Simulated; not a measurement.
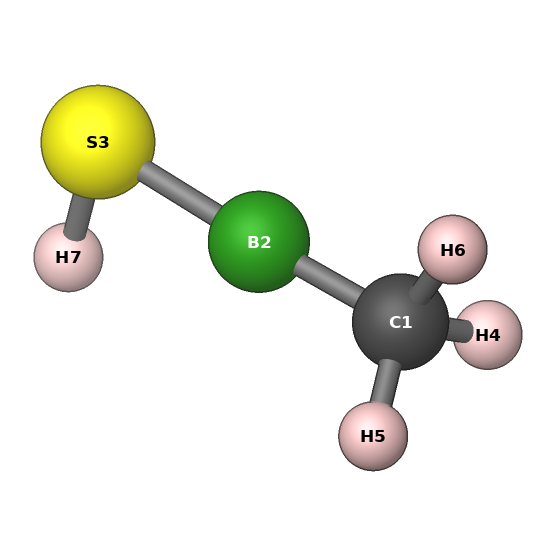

The atoms are numbered. State: charge +1, singlet. The geometry was computed by an optimisation with PBE0-D4/def2-TZVP. No frequency run is at hand to confirm it as a minimum.

> Describe the coordination of atom 3.

S3 has 2 neighbours (B2 at 1.70, H7 at 1.36 Å); the arrangement is bent.

> What is the geometry at C1?

C1 has 4 neighbours (B2 at 1.48, H4 at 1.10, H5 at 1.10, H6 at 1.10 Å); the arrangement is tetrahedral.

> What is the geometry at B2?

B2 has 2 neighbours (C1 at 1.48, S3 at 1.70 Å); the arrangement is linear.

The PBE0-D4/def2-TZVP run behind this (7 atoms in its input) took 16 s on 2 threads of Arm Neoverse V1. The host was shared, and the program was a development build.
